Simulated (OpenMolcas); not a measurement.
**[CuCl2]− (SMILES [Cl][Cu-][Cl]): FNO-MP2/def2-TZVPP (RICD fitting, virtual fraction 0.5)**

What is the energy difference between two shapes of [CuCl2]− at FNO-MP2/def2-TZVPP (RICD fitting, virtual fraction 0.5)? 

The results are computed with OpenMolcas 26.06.

6 further runs of the same task are left out: 3 that didn't finish, 3 set aside as unsound or not needed.

## (1) Starting point

[CuCl2]−: 3 atoms, total charge -1, spin state singlet. SMILES: `[Cl][Cu-][Cl]`. Geometry: a GFN2-xTB relaxation, a rough one for these elements and not checked as a minimum.

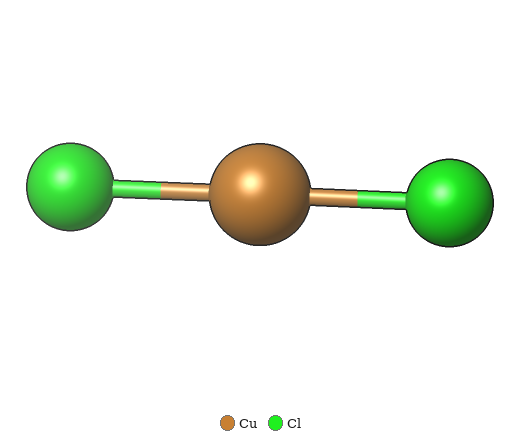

The structure, seen from a chosen angle (copper orange, chlorine green).

## (2) A single-point energy at FNO-MP2/def2-TZVPP (RICD fitting, virtual fraction 0.5)

File calc.inp:

```
* Cl2Cu FNO-MP2
>>> EXPORT MOLCAS_PRINT=2
&GATEWAY
Coord
3
angstrom
Cu       0.002530       0.001450       0.000550
Cl      -0.016800      -0.020410       2.083530
Cl       0.014270       0.018960      -2.084090
Basis=def2-TZVPP
Group=NoSym
RICD
&SEWARD
&SCF
Charge=-1
PrOrbitals=1 1
&MBPT2
FNOMP2=0.5
DoMP2
Frozen=15
```

The run is started by

```console
export MOLCAS_MEM=1860
pymolcas calc.inp > calc.log
```

Standard output:

```text
--- Start Module: gateway ---
[...]
--- Stop Module: gateway /rc=_RC_ALL_IS_WELL_ ---
[...]
      Basis functions          148
[...]
--- Start Module: scf ---
[...]
       Convergence after  16 Iterations
[...]
::    Total SCF energy                              -2558.1401023655
[...]
      Total spin, S                                     0.0000000000
[...]
      Total electronic charge=   64.000000
      Total            charge=   -1.000000
[...]
      Dipole Moment (debye):
      Origin of the operator (angstrom)=    0.0005    0.0003    0.0001
                   X=  1.3220E-02               Y=  7.5650E-03               Z=  5.1142E-03           Total=  1.6067E-02
      Center of Charge (angstrom)
[...]
--- Stop Module: scf /rc=_RC_ALL_IS_WELL_ ---
[...]
--- Start Module: mbpt2 ---
[...]
WARNING!
Default frozen orbitals as non valence orbitals is overwritten by user input.
Default values:  16
[...]
       Reference weight ( Cref**2 )         =        0.79028
::    Total MBPT2 energy                            -2559.2696396272
[...]
--- Stop Module: mbpt2 /rc=_RC_ALL_IS_WELL_ ---
[...]
```

It took 20 s on 1 thread of Arm Neoverse V1, shared host.

## (3) The distorted shape

File calc.inp:

```
>>> EXPORT MOLCAS_PRINT=2

&GATEWAY
  COORD
  3
  angstrom
  Cu      -0.047242      -0.021448       0.057822
  Cl      -0.051996       0.027445       2.152909
  Cl       0.000628       0.076415      -2.118002
  BASIS=def2-TZVPP
  GROUP=NoSym
  RICD

&SEWARD

&SCF
  CHARGE=-1
  PRORBITALS=1 1

&MBPT2
  FNOMP2=0.5
  DOMP2
  FROZEN=15
```

The run is started by

```console
export MOLCAS_MEM=1860
pymolcas calc.inp > calc.log
```

Standard output:

```text
--- Start Module: gateway ---
[...]
--- Stop Module: gateway /rc=_RC_ALL_IS_WELL_ ---
[...]
      Basis functions          148
[...]
--- Start Module: scf ---
[...]
       Convergence after  16 Iterations
[...]
::    Total SCF energy                              -2558.1447378785
[...]
      Total spin, S                                     0.0000000000
[...]
      Total electronic charge=   64.000000
      Total            charge=   -1.000000
[...]
      Dipole Moment (debye):
      Origin of the operator (angstrom)=   -0.0359    0.0172    0.0366
                   X= -7.9862E-02               Y= -2.6787E-01               Z=  2.7650E-01           Total=  3.9317E-01
      Center of Charge (angstrom)
[...]
--- Stop Module: scf /rc=_RC_ALL_IS_WELL_ ---
[...]
--- Start Module: mbpt2 ---
[...]
WARNING!
Default frozen orbitals as non valence orbitals is overwritten by user input.
Default values:  16
[...]
       Reference weight ( Cref**2 )         =        0.79193
::    Total MBPT2 energy                            -2559.2681243439
[...]
--- Stop Module: mbpt2 /rc=_RC_ALL_IS_WELL_ ---
[...]
```

Run time: 20 s. Hardware: 1 thread of Arm Neoverse V1, shared host.

## (4) Outcome

At FNO-MP2/def2-TZVPP (RICD fitting, virtual fraction 0.5), 15 core orbitals frozen:

| quantity | value |
| --- | --- |
| first shape: total energy | -2559.26964 Eh |
| first shape: HOMO energy (Hartree–Fock orbitals) | -5.84 eV |
| first shape: LUMO energy (Hartree–Fock orbitals) | 6.62 eV |
| first shape: HOMO–LUMO gap (to an unbound level, set by the basis) | 12.46 eV |
| first shape: correlation energy (15 core orbitals frozen) | -1129.5 mEh |
| distorted shape: total energy | -2559.26812 Eh |
| distorted shape: HOMO energy (Hartree–Fock orbitals) | -5.92 eV |
| distorted shape: LUMO energy (Hartree–Fock orbitals) | 6.51 eV |
| distorted shape: HOMO–LUMO gap (to an unbound level, set by the basis) | 12.43 eV |
| distorted shape: correlation energy (15 core orbitals frozen) | -1123.4 mEh |
| energy change with the atoms displaced | 0.041 eV |

**Reading.** With the atoms displaced the energy rises by 0.04 eV (4.0 kJ/mol). The first shape isn't relaxed at this level, so the change isn't measured from a minimum. Mulliken charges (distorted shape) of the mean-field density run from -0.72 on Cl3 to +0.43 on Cu1; they depend strongly on the basis.
